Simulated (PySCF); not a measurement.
## A study: CH2S, SMILES `C=S`

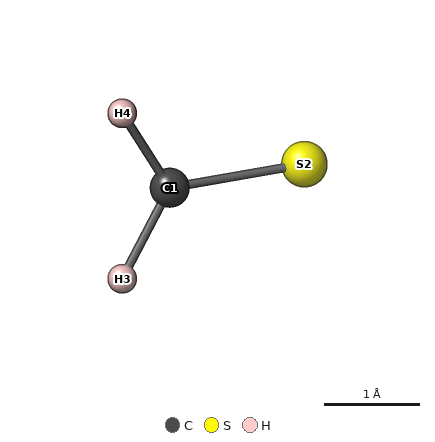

The molecule, with its atoms numbered as below. No frequency check shows the geometry to be a minimum.

Coordinates in Å:

```
C1       1.0229    0.0000    0.0000
S2      -0.5823    0.0000    0.0000
H3       1.5898    0.9220    0.0000
H4       1.5898   -0.9220    0.0000
```

## 1. Removing or adding an electron

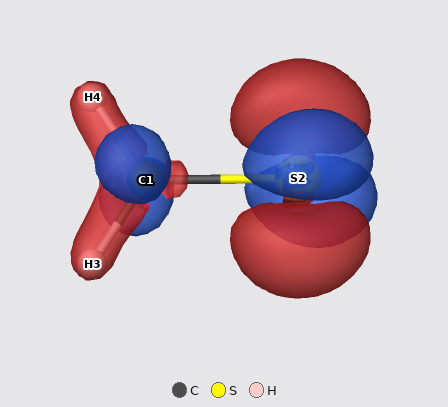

Dual descriptor f⁺ − f⁻ at ±0.08 e/Å³ (blue positive, red negative).

Method: PBE0/def2-SVP; geometry: GFN2-xTB; program: PySCF.

Q: Which atoms come out as electrophilic, and which as nucleophilic?

A: Electrophilic (positive): C1 (+0.11). Nucleophilic (negative): S2 (−0.13). f⁻ (Hirshfeld-condensed) is largest on S2 (0.64); the vertical ionisation energy is 9.27 eV. f⁺ (Hirshfeld-condensed) is largest on S2 (0.51); the vertical electron affinity is −0.22 eV (the stability of the anion's solution wasn't checked; negative, but this basis has no diffuse functions, so it doesn't show that the anion is unbound).

## 2. Localised orbitals

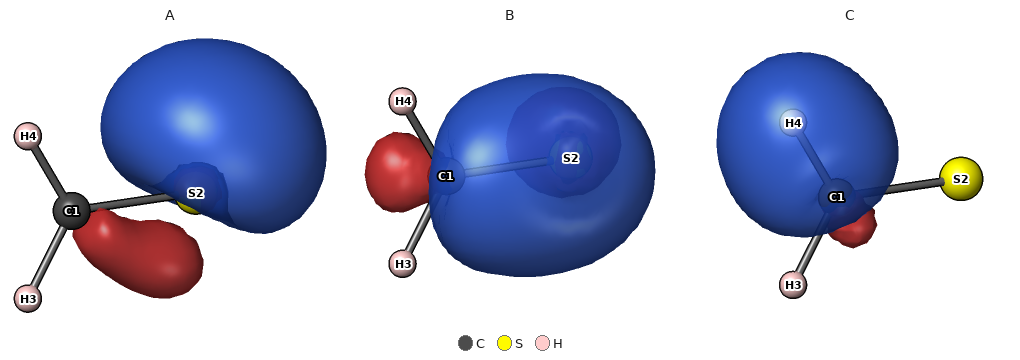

Localised orbitals, occupied; each surface holds about 85 % of the orbital's density. Energies are diagonal elements of the Fock matrix.

Method: PBE0/def2-TZVP; geometry: GFN2-xTB; program: PySCF.

Q: Identify each orbital.

A: By panel:
- A: lone pair on S2 (sp1.6-type) (S2 98 %; −11.0 eV)
- B: bent (banana) bond S2–C1 (S2 52 %, C1 48 %; −13.8 eV)
- C: σ bond C1–H4 (C1 57 %, H4 42 %; −15.0 eV)

Q: Which localisation scheme gives orbitals like these: Pipek–Mezey, IBO or Foster–Boys?

A: Foster–Boys: it mixes σ and π into equivalent bent bonds, while the other two keep them apart.

Q: How do all the valence pairs divide up?

A: 6 pairs: 2 σ bonds, 2 bent bonds and 2 lone pairs.

## 3. Stretching a bond

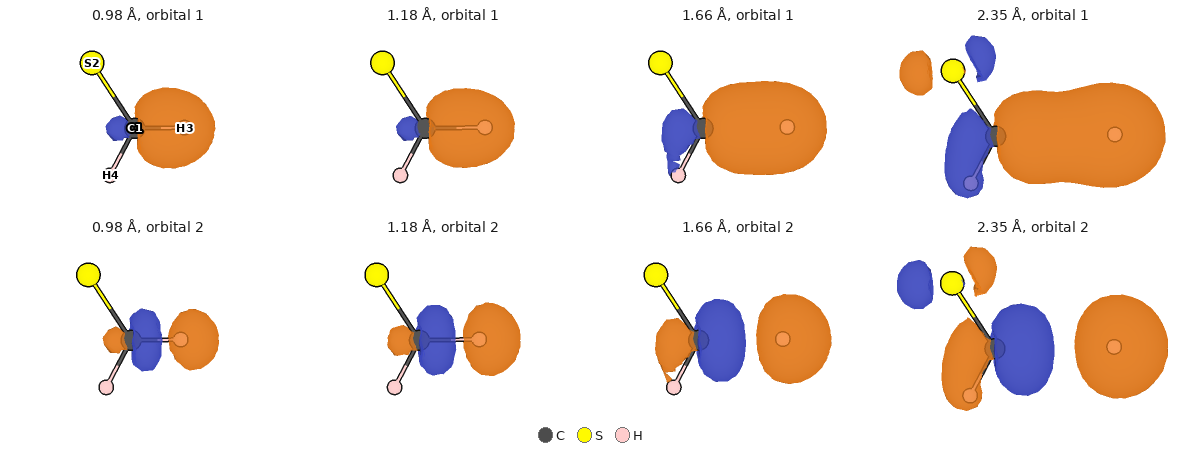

Rigid stretch of the C1–H3 bond. The two CASSCF(2,2) natural orbitals nearest half filling (orbital 1 the more occupied).

Method: 6-311G** basis; geometry: GFN2-xTB; program: PySCF.

Q: How do the occupations change along the stretch?

A: 0.98 Å: 1.99 and 0.01; 1.18 Å: 1.98 and 0.02; 1.66 Å: 1.90 and 0.10; 2.35 Å: 1.59 and 0.41. At the longest distance computed (3.00 Å) they are 1.26 and 0.73, and the effective number of unpaired electrons is 1.7.

UHF's ⟨S²⟩ passes 1 along the scan (up to 1.34), so it also polarises electrons outside the stretched bond; its energy lowering isn't due to that bond alone.

UHF already breaks spin symmetry near equilibrium here (⟨S²⟩ = 0.27 at 1.07 Å), for reasons apart from this bond.

Q: How much energy does the stretch cost?

A: By CASSCF, 4.1 eV from the lowest point of the scan (1.07 Å) to 3.00 Å; RHF gives 7.0 eV from its own lowest point. The fragments aren't relaxed and dynamic correlation is missing, so this isn't a bond dissociation energy.

Timing: 3 timed runs behind this (inputs of 4 atoms) took 3.2 to 18 s of wall time each, on one thread of Intel Xeon 6975P-C (Granite Rapids). The hosts were shared with other jobs.
